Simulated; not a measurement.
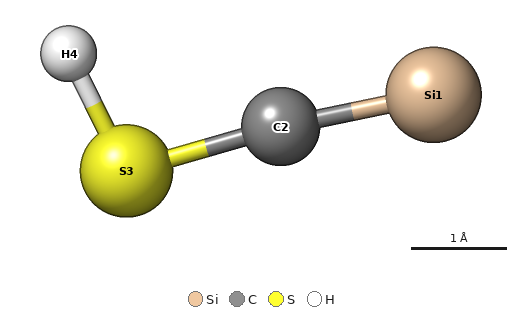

The starting structure (ball-and-stick view, seen on its broad side; atoms are numbered from 1 in the order of the input). Bond lengths as drawn: C–S 1.70 Å, C–Si 1.65 Å and H–S 1.38 Å.

# Molecular dynamics, with input and output: CHSSi (part 1 of 2)

- system: CHSSi, multiplicity 2
- method: UKS B3LYP-D4/STO-3G

It belongs to a series of runs on one base structure; here: dynamics from the start. Figures and captions count atoms from 1; the log counts them from 0 in places.

**What the program printed**
```
Engine: dft, aarch64-unknown-linux-gnu
Functional definition: B3LYP
  parameter a0 = 0.2
  parameter ax = 0.72
  parameter ac = 0.81
  exchange = (1 - a0 - ax)*slater_x + ax*b88_x + a0*exact_x
  correlation = (1 - ac)*vwn_rpa_c + ac*lyp_c
305 factors; integrals over basis functions are off by at most 7.2e-6 eV
mean field evaluation 1: about -19535.1383 eV, gradient 1.9e1 eV
mean field evaluation 2: about -19524.4339 eV, gradient 4.5e1 eV
mean field evaluation 4: about -19537.5931 eV, gradient 7.8e-1 eV
mean field evaluation 8: about -19537.5901 eV, gradient 2.4e-2 eV
mean field evaluation 16: about -19537.5901 eV, gradient 3.6e-5 eV
mean field -19537.59013570 eV, -717.9931944329 hartree, gradient 3.6e-5 eV, S^2 0.751491; 0 other end points of the search recorded, 0 dependent functions left out
the calculation of the forces begins
reference -19537.59028189 eV, -717.9931998053 hartree; 19, 18 occupied and 5, 6 virtual orbitals, 305 factors
md step     0: t =     0.00 fs  T =   400.0 K  F+E_penalty+E_count = -19537.76060027 eV  E_kin = 0.103408 eV  conserved = -19537.65719227 eV  (27 SCF iters)
these checks for a lower state are left out or cut short: starts, cluster_reference, orbital_swaps, neighbouring_geometries, increment
305 factors; integrals over basis functions are off by at most 7.1e-6 eV
mean field -19537.58695917 eV, -717.9930776974 hartree, gradient 4.4e-5 eV, S^2 0.751434; 0 other end points of the search recorded, 0 dependent functions left out
the calculation of the forces begins
reference -19537.58710558 eV, -717.9930830778 hartree; 19, 18 occupied and 5, 6 virtual orbitals, 305 factors
md step     1: t =     0.50 fs  T =   388.0 K  F+E_penalty+E_count = -19537.75742347 eV  E_kin = 0.100314 eV  conserved = -19537.65710949 eV  (31 SCF iters, 3 dispersion substeps)
[... from here on the SCF iterations and repeated set-up lines of each step are left out, up to the last step ...]
md step     2: t =     1.00 fs  T =   356.6 K  F+E_penalty+E_count = -19537.74916137 eV  E_kin = 0.092193 eV  conserved = -19537.65696867 eV  (31 SCF iters, 3 dispersion substeps)
md step     3: t =     1.50 fs  T =   313.7 K  F+E_penalty+E_count = -19537.73791563 eV  E_kin = 0.081107 eV  conserved = -19537.65680987 eV  (31 SCF iters, 3 dispersion substeps)
md step     4: t =     2.00 fs  T =   268.7 K  F+E_penalty+E_count = -19537.72612345 eV  E_kin = 0.069459 eV  conserved = -19537.65666634 eV  (28 SCF iters, 3 dispersion substeps)
md step     5: t =     2.50 fs  T =   230.0 K  F+E_penalty+E_count = -19537.71602595 eV  E_kin = 0.059470 eV  conserved = -19537.65656079 eV  (28 SCF iters, 3 dispersion substeps)
md step     6: t =     3.00 fs  T =   204.2 K  F+E_penalty+E_count = -19537.70929318 eV  E_kin = 0.052795 eV  conserved = -19537.65650529 eV  (29 SCF iters, 3 dispersion substeps)
md step     7: t =     3.50 fs  T =   194.6 K  F+E_penalty+E_count = -19537.70680804 eV  E_kin = 0.050315 eV  conserved = -19537.65650488 eV  (28 SCF iters, 3 dispersion substeps)
md step     8: t =     4.00 fs  T =   201.3 K  F+E_penalty+E_count = -19537.70857873 eV  E_kin = 0.052037 eV  conserved = -19537.65655841 eV  (26 SCF iters, 3 dispersion substeps)
md step     9: t =     4.50 fs  T =   221.0 K  F+E_penalty+E_count = -19537.71375967 eV  E_kin = 0.057126 eV  conserved = -19537.65665800 eV  (28 SCF iters, 3 dispersion substeps)
md step    10: t =     5.00 fs  T =   247.6 K  F+E_penalty+E_count = -19537.72077781 eV  E_kin = 0.064021 eV  conserved = -19537.65678987 eV  (28 SCF iters, 3 dispersion substeps)
md step    11: t =     5.50 fs  T =   273.4 K  F+E_penalty+E_count = -19537.72756987 eV  E_kin = 0.070683 eV  conserved = -19537.65693188 eV  (28 SCF iters, 3 dispersion substeps)
md step    12: t =     6.00 fs  T =   289.9 K  F+E_penalty+E_count = -19537.73194935 eV  E_kin = 0.074954 eV  conserved = -19537.65705428 eV  (30 SCF iters, 3 dispersion substeps)
md step    13: t =     6.50 fs  T =   290.3 K  F+E_penalty+E_count = -19537.73209137 eV  E_kin = 0.075044 eV  conserved = -19537.65712098 eV  (30 SCF iters, 3 dispersion substeps)
md step    14: t =     7.00 fs  T =   271.0 K  F+E_penalty+E_count = -19537.72708101 eV  E_kin = 0.070069 eV  conserved = -19537.65710167 eV  (30 SCF iters, 3 dispersion substeps)
md step    15: t =     7.50 fs  T =   234.0 K  F+E_penalty+E_count = -19537.71736961 eV  E_kin = 0.060490 eV  conserved = -19537.65698405 eV  (30 SCF iters, 3 dispersion substeps)
md step    16: t =     8.00 fs  T =   186.7 K  F+E_penalty+E_count = -19537.70492987 eV  E_kin = 0.048260 eV  conserved = -19537.65678858 eV  (28 SCF iters, 3 dispersion substeps)
md step    17: t =     8.50 fs  T =   141.0 K  F+E_penalty+E_count = -19537.69290277 eV  E_kin = 0.036461 eV  conserved = -19537.65657224 eV  (28 SCF iters, 3 dispersion substeps)
md step    18: t =     9.00 fs  T =   110.0 K  F+E_penalty+E_count = -19537.68469875 eV  E_kin = 0.028426 eV  conserved = -19537.65641258 eV  (39 SCF iters, 3 dispersion substeps)
md step    19: t =     9.50 fs  T =   102.8 K  F+E_penalty+E_count = -19537.68280874 eV  E_kin = 0.026585 eV  conserved = -19537.65637392 eV  (27 SCF iters, 3 dispersion substeps)
md step    20: t =    10.00 fs  T =   121.9 K  F+E_penalty+E_count = -19537.68783204 eV  E_kin = 0.031519 eV  conserved = -19537.65647401 eV  (28 SCF iters, 3 dispersion substeps)
md step    21: t =    10.50 fs  T =   161.4 K  F+E_penalty+E_count = -19537.69821072 eV  E_kin = 0.041713 eV  conserved = -19537.65667395 eV  (27 SCF iters, 3 dispersion substeps)
md step    22: t =    11.00 fs  T =   209.3 K  F+E_penalty+E_count = -19537.71081718 eV  E_kin = 0.054116 eV  conserved = -19537.65689891 eV  (28 SCF iters, 3 dispersion substeps)
md step    23: t =    11.50 fs  T =   252.4 K  F+E_penalty+E_count = -19537.72209142 eV  E_kin = 0.065243 eV  conserved = -19537.65707472 eV  (31 SCF iters, 3 dispersion substeps)
md step    24: t =    12.00 fs  T =   279.6 K  F+E_penalty+E_count = -19537.72918733 eV  E_kin = 0.072291 eV  conserved = -19537.65715670 eV  (31 SCF iters, 3 dispersion substeps)
md step    25: t =    12.50 fs  T =   285.7 K  F+E_penalty+E_count = -19537.73068878 eV  E_kin = 0.073848 eV  conserved = -19537.65713810 eV  (30 SCF iters, 3 dispersion substeps)
md step    26: t =    13.00 fs  T =   271.0 K  F+E_penalty+E_count = -19537.72675270 eV  E_kin = 0.070047 eV  conserved = -19537.65704079 eV  (30 SCF iters, 3 dispersion substeps)
md step    27: t =    13.50 fs  T =   240.9 K  F+E_penalty+E_count = -19537.71880004 eV  E_kin = 0.062271 eV  conserved = -19537.65689958 eV  (31 SCF iters, 3 dispersion substeps)
md step    28: t =    14.00 fs  T =   203.6 K  F+E_penalty+E_count = -19537.70898385 eV  E_kin = 0.052637 eV  conserved = -19537.65675020 eV  (27 SCF iters, 3 dispersion substeps)
md step    29: t =    14.50 fs  T =   168.0 K  F+E_penalty+E_count = -19537.69963220 eV  E_kin = 0.043442 eV  conserved = -19537.65662086 eV  (27 SCF iters, 3 dispersion substeps)
md step    30: t =    15.00 fs  T =   142.0 K  F+E_penalty+E_count = -19537.69278681 eV  E_kin = 0.036711 eV  conserved = -19537.65653126 eV  (28 SCF iters, 3 dispersion substeps)
md step    31: t =    15.50 fs  T =   131.0 K  F+E_penalty+E_count = -19537.68987309 eV  E_kin = 0.033859 eV  conserved = -19537.65649272 eV  (27 SCF iters, 3 dispersion substeps)
md step    32: t =    16.00 fs  T =   137.3 K  F+E_penalty+E_count = -19537.69150110 eV  E_kin = 0.035492 eV  conserved = -19537.65651125 eV  (26 SCF iters, 3 dispersion substeps)
md step    33: t =    16.50 fs  T =   159.8 K  F+E_penalty+E_count = -19537.69737501 eV  E_kin = 0.041319 eV  conserved = -19537.65658554 eV  (27 SCF iters, 3 dispersion substeps)
md step    34: t =    17.00 fs  T =   194.1 K  F+E_penalty+E_count = -19537.70631325 eV  E_kin = 0.050169 eV  conserved = -19537.65670782 eV  (28 SCF iters, 3 dispersion substeps)
md step    35: t =    17.50 fs  T =   232.6 K  F+E_penalty+E_count = -19537.71638523 eV  E_kin = 0.060130 eV  conserved = -19537.65686165 eV  (29 SCF iters, 3 dispersion substeps)
md step    36: t =    18.00 fs  T =   266.2 K  F+E_penalty+E_count = -19537.72519255 eV  E_kin = 0.068830 eV  conserved = -19537.65701957 eV  (30 SCF iters, 3 dispersion substeps)
md step    37: t =    18.50 fs  T =   285.8 K  F+E_penalty+E_count = -19537.73031717 eV  E_kin = 0.073888 eV  conserved = -19537.65714412 eV  (31 SCF iters, 3 dispersion substeps)
md step    38: t =    19.00 fs  T =   284.3 K  F+E_penalty+E_count = -19537.72991627 eV  E_kin = 0.073499 eV  conserved = -19537.65719372 eV  (31 SCF iters, 3 dispersion substeps)
md step    39: t =    19.50 fs  T =   259.4 K  F+E_penalty+E_count = -19537.72336149 eV  E_kin = 0.067060 eV  conserved = -19537.65713608 eV  (31 SCF iters, 3 dispersion substeps)
md step    40: t =    20.00 fs  T =   215.2 K  F+E_penalty+E_count = -19537.71170898 eV  E_kin = 0.055629 eV  conserved = -19537.65696736 eV  (32 SCF iters, 3 dispersion substeps)
md step    41: t =    20.50 fs  T =   162.2 K  F+E_penalty+E_count = -19537.69771557 eV  E_kin = 0.041919 eV  conserved = -19537.65672721 eV  (31 SCF iters, 3 dispersion substeps)
md step    42: t =    21.00 fs  T =   114.7 K  F+E_penalty+E_count = -19537.68519194 eV  E_kin = 0.029660 eV  conserved = -19537.65649560 eV  (28 SCF iters, 3 dispersion substeps)
md step    43: t =    21.50 fs  T =    86.6 K  F+E_penalty+E_count = -19537.67776471 eV  E_kin = 0.022391 eV  conserved = -19537.65636231 eV  (27 SCF iters, 3 dispersion substeps)
md step    44: t =    22.00 fs  T =    85.6 K  F+E_penalty+E_count = -19537.67750821 eV  E_kin = 0.022136 eV  conserved = -19537.65638286 eV  (27 SCF iters, 3 dispersion substeps)
md step    45: t =    22.50 fs  T =   110.6 K  F+E_penalty+E_count = -19537.68410884 eV  E_kin = 0.028599 eV  conserved = -19537.65654678 eV  (27 SCF iters, 3 dispersion substeps)
md step    46: t =    23.00 fs  T =   152.1 K  F+E_penalty+E_count = -19537.69501920 eV  E_kin = 0.039308 eV  conserved = -19537.65678381 eV  (28 SCF iters, 3 dispersion substeps)
md step    47: t =    23.50 fs  T =   195.9 K  F+E_penalty+E_count = -19537.70651448 eV  E_kin = 0.050634 eV  conserved = -19537.65700243 eV  (26 SCF iters, 3 dispersion substeps)
md step    48: t =    24.00 fs  T =   228.8 K  F+E_penalty+E_count = -19537.71508775 eV  E_kin = 0.059139 eV  conserved = -19537.65713311 eV  (32 SCF iters, 3 dispersion substeps)
md step    49: t =    24.50 fs  T =   242.3 K  F+E_penalty+E_count = -19537.71854164 eV  E_kin = 0.062646 eV  conserved = -19537.65715033 eV  (35 SCF iters, 3 dispersion substeps)
md step    50: t =    25.00 fs  T =   234.7 K  F+E_penalty+E_count = -19537.71642672 eV  E_kin = 0.060684 eV  conserved = -19537.65706876 eV  (35 SCF iters, 3 dispersion substeps)
md step    51: t =    25.50 fs  T =   210.1 K  F+E_penalty+E_count = -19537.70985715 eV  E_kin = 0.054326 eV  conserved = -19537.65692656 eV  (36 SCF iters, 3 dispersion substeps)
md step    52: t =    26.00 fs  T =   176.6 K  F+E_penalty+E_count = -19537.70095158 eV  E_kin = 0.045642 eV  conserved = -19537.65676558 eV  (28 SCF iters, 3 dispersion substeps)
md step    53: t =    26.50 fs  T =   143.4 K  F+E_penalty+E_count = -19537.69217953 eV  E_kin = 0.037066 eV  conserved = -19537.65662151 eV  (28 SCF iters, 3 dispersion substeps)
md step    54: t =    27.00 fs  T =   119.2 K  F+E_penalty+E_count = -19537.68579003 eV  E_kin = 0.030822 eV  conserved = -19537.65651900 eV  (28 SCF iters, 3 dispersion substeps)
md step    55: t =    27.50 fs  T =   110.3 K  F+E_penalty+E_count = -19537.68340142 eV  E_kin = 0.028520 eV  conserved = -19537.65647204 eV  (27 SCF iters, 3 dispersion substeps)
md step    56: t =    28.00 fs  T =   119.5 K  F+E_penalty+E_count = -19537.68575742 eV  E_kin = 0.030901 eV  conserved = -19537.65648681 eV  (26 SCF iters, 3 dispersion substeps)
md step    57: t =    28.50 fs  T =   146.0 K  F+E_penalty+E_count = -19537.69262481 eV  E_kin = 0.037742 eV  conserved = -19537.65656130 eV  (28 SCF iters, 3 dispersion substeps)
md step    58: t =    29.00 fs  T =   185.2 K  F+E_penalty+E_count = -19537.70282156 eV  E_kin = 0.047875 eV  conserved = -19537.65668630 eV  (29 SCF iters, 3 dispersion substeps)
md step    59: t =    29.50 fs  T =   229.6 K  F+E_penalty+E_count = -19537.71437256 eV  E_kin = 0.059347 eV  conserved = -19537.65684379 eV  (29 SCF iters, 3 dispersion substeps)
md step    60: t =    30.00 fs  T =   269.7 K  F+E_penalty+E_count = -19537.72481113 eV  E_kin = 0.069719 eV  conserved = -19537.65700573 eV  (35 SCF iters, 3 dispersion substeps)
md step    61: t =    30.50 fs  T =   296.0 K  F+E_penalty+E_count = -19537.73163851 eV  E_kin = 0.076527 eV  conserved = -19537.65713463 eV  (34 SCF iters, 3 dispersion substeps)
md step    62: t =    31.00 fs  T =   301.2 K  F+E_penalty+E_count = -19537.73291758 eV  E_kin = 0.077867 eV  conserved = -19537.65719009 eV  (34 SCF iters, 3 dispersion substeps)
md step    63: t =    31.50 fs  T =   282.4 K  F+E_penalty+E_count = -19537.72789600 eV  E_kin = 0.073010 eV  conserved = -19537.65714121 eV  (34 SCF iters, 3 dispersion substeps)
md step    64: t =    32.00 fs  T =   243.0 K  F+E_penalty+E_count = -19537.71745753 eV  E_kin = 0.062833 eV  conserved = -19537.65698497 eV  (33 SCF iters, 3 dispersion substeps)
md step    65: t =    32.50 fs  T =   192.7 K  F+E_penalty+E_count = -19537.70413578 eV  E_kin = 0.049825 eV  conserved = -19537.65675871 eV  (40 SCF iters, 3 dispersion substeps)
md step    66: t =    33.00 fs  T =   145.0 K  F+E_penalty+E_count = -19537.69150665 eV  E_kin = 0.037488 eV  conserved = -19537.65653711 eV  (29 SCF iters, 3 dispersion substeps)
md step    67: t =    33.50 fs  T =   112.9 K  F+E_penalty+E_count = -19537.68303156 eV  E_kin = 0.029199 eV  conserved = -19537.65640511 eV  (26 SCF iters, 3 dispersion substeps)
md step    68: t =    34.00 fs  T =   104.4 K  F+E_penalty+E_count = -19537.68077244 eV  E_kin = 0.026978 eV  conserved = -19537.65641420 eV  (27 SCF iters, 3 dispersion substeps)
md step    69: t =    34.50 fs  T =   118.8 K  F+E_penalty+E_count = -19537.68459679 eV  E_kin = 0.030708 eV  conserved = -19537.65655754 eV  (27 SCF iters, 3 dispersion substeps)
md step    70: t =    35.00 fs  T =   147.9 K  F+E_penalty+E_count = -19537.69228044 eV  E_kin = 0.038237 eV  conserved = -19537.65677225 eV  (29 SCF iters, 3 dispersion substeps)
md step    71: t =    35.50 fs  T =   179.0 K  F+E_penalty+E_count = -19537.70045104 eV  E_kin = 0.046281 eV  conserved = -19537.65697437 eV  (29 SCF iters, 3 dispersion substeps)
md step    72: t =    36.00 fs  T =   199.8 K  F+E_penalty+E_count = -19537.70586718 eV  E_kin = 0.051662 eV  conserved = -19537.65709814 eV  (36 SCF iters, 3 dispersion substeps)
md step    73: t =    36.50 fs  T =   202.4 K  F+E_penalty+E_count = -19537.70644827 eV  E_kin = 0.052320 eV  conserved = -19537.65711734 eV  (35 SCF iters, 3 dispersion substeps)
md step    74: t =    37.00 fs  T =   184.7 K  F+E_penalty+E_count = -19537.70172122 eV  E_kin = 0.047760 eV  conserved = -19537.65704307 eV  (36 SCF iters, 3 dispersion substeps)
md step    75: t =    37.50 fs  T =   150.7 K  F+E_penalty+E_count = -19537.69269195 eV  E_kin = 0.038948 eV  conserved = -19537.65690843 eV  (36 SCF iters, 3 dispersion substeps)
md step    76: t =    38.00 fs  T =   107.7 K  F+E_penalty+E_count = -19537.68135906 eV  E_kin = 0.027836 eV  conserved = -19537.65675192 eV  (29 SCF iters, 3 dispersion substeps)
md step    77: t =    38.50 fs  T =    64.9 K  F+E_penalty+E_count = -19537.67011845 eV  E_kin = 0.016784 eV  conserved = -19537.65660705 eV  (28 SCF iters, 3 dispersion substeps)
md step    78: t =    39.00 fs  T =    31.1 K  F+E_penalty+E_count = -19537.66122938 eV  E_kin = 0.008030 eV  conserved = -19537.65649769 eV  (28 SCF iters, 3 dispersion substeps)
md step    79: t =    39.50 fs  T =    12.7 K  F+E_penalty+E_count = -19537.65641864 eV  E_kin = 0.003290 eV  conserved = -19537.65643846 eV  (24 SCF iters, 3 dispersion substeps)
md step    80: t =    40.00 fs  T =    13.6 K  F+E_penalty+E_count = -19537.65663062 eV  E_kin = 0.003511 eV  conserved = -19537.65643625 eV  (24 SCF iters, 3 dispersion substeps)
md step    81: t =    40.50 fs  T =    33.8 K  F+E_penalty+E_count = -19537.66190539 eV  E_kin = 0.008744 eV  conserved = -19537.65649159 eV  (26 SCF iters, 3 dispersion substeps)
md step    82: t =    41.00 fs  T =    70.1 K  F+E_penalty+E_count = -19537.67136812 eV  E_kin = 0.018130 eV  conserved = -19537.65659862 eV  (27 SCF iters, 3 dispersion substeps)
md step    83: t =    41.50 fs  T =   116.1 K  F+E_penalty+E_count = -19537.68333021 eV  E_kin = 0.030001 eV  conserved = -19537.65674375 eV  (28 SCF iters, 3 dispersion substeps)
md step    84: t =    42.00 fs  T =   162.9 K  F+E_penalty+E_count = -19537.69552013 eV  E_kin = 0.042114 eV  conserved = -19537.65690389 eV  (28 SCF iters, 3 dispersion substeps)
md step    85: t =    42.50 fs  T =   201.3 K  F+E_penalty+E_count = -19537.70546600 eV  E_kin = 0.052029 eV  conserved = -19537.65704570 eV  (34 SCF iters, 3 dispersion substeps)
md step    86: t =    43.00 fs  T =   223.0 K  F+E_penalty+E_count = -19537.71102944 eV  E_kin = 0.057639 eV  conserved = -19537.65712956 eV  (35 SCF iters, 3 dispersion substeps)
md step    87: t =    43.50 fs  T =   223.5 K  F+E_penalty+E_count = -19537.71102287 eV  E_kin = 0.057781 eV  conserved = -19537.65711964 eV  (35 SCF iters, 3 dispersion substeps)
md step    88: t =    44.00 fs  T =   204.1 K  F+E_penalty+E_count = -19537.70574443 eV  E_kin = 0.052755 eV  conserved = -19537.65700087 eV  (35 SCF iters, 3 dispersion substeps)
md step    89: t =    44.50 fs  T =   172.2 K  F+E_penalty+E_count = -19537.69717360 eV  E_kin = 0.044509 eV  conserved = -19537.65679598 eV  (35 SCF iters, 3 dispersion substeps)
md step    90: t =    45.00 fs  T =   140.2 K  F+E_penalty+E_count = -19537.68858261 eV  E_kin = 0.036245 eV  conserved = -19537.65656989 eV  (30 SCF iters, 3 dispersion substeps)
md step    91: t =    45.50 fs  T =   121.6 K  F+E_penalty+E_count = -19537.68351902 eV  E_kin = 0.031426 eV  conserved = -19537.65641003 eV  (29 SCF iters, 3 dispersion substeps)
md step    92: t =    46.00 fs  T =   125.7 K  F+E_penalty+E_count = -19537.68447010 eV  E_kin = 0.032484 eV  conserved = -19537.65638586 eV  (41 SCF iters, 3 dispersion substeps)
md step    93: t =    46.50 fs  T =   153.9 K  F+E_penalty+E_count = -19537.69181443 eV  E_kin = 0.039798 eV  conserved = -19537.65651065 eV  (28 SCF iters, 3 dispersion substeps)
md step    94: t =    47.00 fs  T =   199.2 K  F+E_penalty+E_count = -19537.70361944 eV  E_kin = 0.051501 eV  conserved = -19537.65673320 eV  (29 SCF iters, 3 dispersion substeps)
md step    95: t =    47.50 fs  T =   248.4 K  F+E_penalty+E_count = -19537.71640770 eV  E_kin = 0.064211 eV  conserved = -19537.65696596 eV  (28 SCF iters, 3 dispersion substeps)
md step    96: t =    48.00 fs  T =   287.4 K  F+E_penalty+E_count = -19537.72648305 eV  E_kin = 0.074311 eV  conserved = -19537.65712882 eV  (34 SCF iters, 3 dispersion substeps)
md step    97: t =    48.50 fs  T =   306.2 K  F+E_penalty+E_count = -19537.73117108 eV  E_kin = 0.079157 eV  conserved = -19537.65718002 eV  (34 SCF iters, 3 dispersion substeps)
md step    98: t =    49.00 fs  T =   300.8 K  F+E_penalty+E_count = -19537.72949962 eV  E_kin = 0.077760 eV  conserved = -19537.65712081 eV  (35 SCF iters, 3 dispersion substeps)
md step    99: t =    49.50 fs  T =   273.9 K  F+E_penalty+E_count = -19537.72221969 eV  E_kin = 0.070822 eV  conserved = -19537.65698421 eV  (35 SCF iters, 3 dispersion substeps)
these checks for a lower state are left out or cut short: starts, cluster_reference, orbital_swaps, neighbouring_geometries, increment
305 factors; integrals over basis functions are off by at most 8.5e-6 eV
mean field -19537.54090772 eV, -717.9913853380 hartree, gradient 3.3e-5 eV, S^2 0.751869; 0 other end points of the search recorded, 0 dependent functions left out
the calculation of the forces begins
reference -19537.54105375 eV, -717.9913907042 hartree; 19, 18 occupied and 5, 6 virtual orbitals, 305 factors
305 factors; integrals over basis functions are off by at most 8.5e-6 eV
mean field evaluation 768: about -19537.1575 eV, gradient 6.2e0 eV
mean field -19537.54090772 eV, -717.9913853380 hartree, gradient 3.3e-5 eV, S^2 0.751869; 3 other end points of the search recorded, 0 dependent functions left out
the calculation of the forces begins
reference -19537.54105375 eV, -717.9913907042 hartree; 19, 18 occupied and 5, 6 virtual orbitals, 305 factors
md step   100: t =    50.00 fs  T =   233.3 K  F+E_penalty+E_count = -19537.71134444 eV  E_kin = 0.060300 eV  conserved = -19537.65681252 eV  (40 SCF iters, 3 dispersion substeps)
```

The B3LYP-D4/STO-3G dynamics run behind this (4 atoms in its input) took 1.8 min (wall time) on one thread of Arm Neoverse V1, with a peak memory of 0.093 GiB. The command was `dft run input.yaml --threads 1 --pin off --max-ram 2048MiB --backend cpu --events-out ev --progress --plain --runs-dir out`. The host was shared, and the program was a development build.
